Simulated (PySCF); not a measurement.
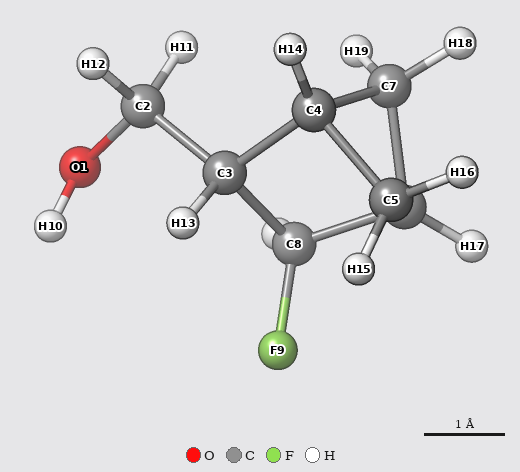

This is the input geometry for a relaxation of C7H11FO. The picture is a ball-and-stick view, seen at a tilt.

The start comes from GFN2-xTB.

Level of theory: PySCF, PBE0-D3(BJ)/def2-SVP geometry optimisation, gas phase.

```xyz
20

O     2.7846    0.0658   -1.0264
C     1.8496   -0.7237   -0.3350
C     0.7080    0.1021    0.2598
C    -0.5217   -0.7000    0.7056
C    -1.5379    0.4296    0.9458
C    -1.4384    0.5745   -0.5821
C    -1.2560   -0.9492   -0.6231
C     0.0077    1.0403   -0.7513
F     0.1694    2.3654   -0.4023
H     3.0701    0.7872   -0.4539
H     1.4749   -1.4372   -1.0716
H     2.3395   -1.2916    0.4711
H     1.1050    0.7022    1.0854
H    -0.3545   -1.4922    1.4295
H    -1.2177    1.2784    1.5460
H    -2.5094    0.0745    1.2781
H    -2.1907    1.0932   -1.1676
H    -2.1894   -1.4904   -0.4954
H    -0.6929   -1.3652   -1.4551
H     0.3946    0.9471   -1.7702
```

**What does the optimiser find from here?**

Over 3 geometry steps the energy falls by 0.043 eV. Largest force component: 0.69 eV/Å at the start, 0.014 eV/Å at the end. The largest move after the best rigid fit is that of H10, 0.076 Å. Largest moves by element: H 0.076 Å, O 0.048 Å, C 0.025 Å, F 0.006 Å. Near-neighbour distances that change, for instance: C2–C3 1.529 → 1.519 Å, C2–H11 1.092 → 1.102 Å, C3–H13 1.095 → 1.105 Å, C4–C7 1.538 → 1.548 Å. The run took about 100 core-seconds on a shared host.

The structure at the end:

```xyz
20

O     2.8095    0.0951   -0.9985
C     1.8609   -0.7108   -0.3526
C     0.7175    0.0962    0.2374
C    -0.5092   -0.6962    0.7142
C    -1.5348    0.4349    0.9485
C    -1.4343    0.5790   -0.5865
C    -1.2618   -0.9545   -0.6137
C     0.0071    1.0410   -0.7602
F     0.1660    2.3620   -0.3989
H     3.0910    0.7791   -0.3813
H     1.4835   -1.4106   -1.1151
H     2.3177   -1.3334    0.4433
H     1.1125    0.7227    1.0572
H    -0.3394   -1.4908    1.4543
H    -1.2324    1.2949    1.5654
H    -2.5159    0.0578    1.2699
H    -2.1930    1.0992   -1.1864
H    -2.2153   -1.4800   -0.4628
H    -0.7180   -1.4102   -1.4568
H     0.3832    0.9352   -1.7904
```

The end point in the same view:

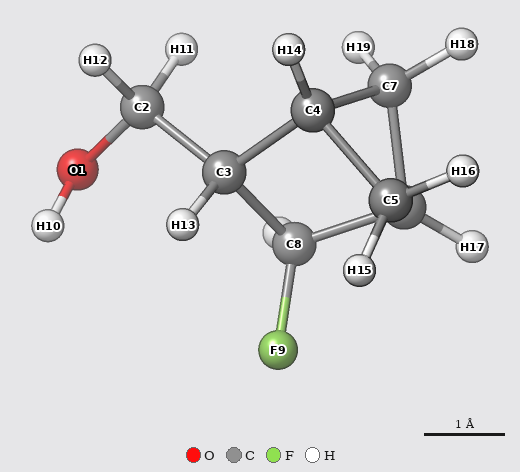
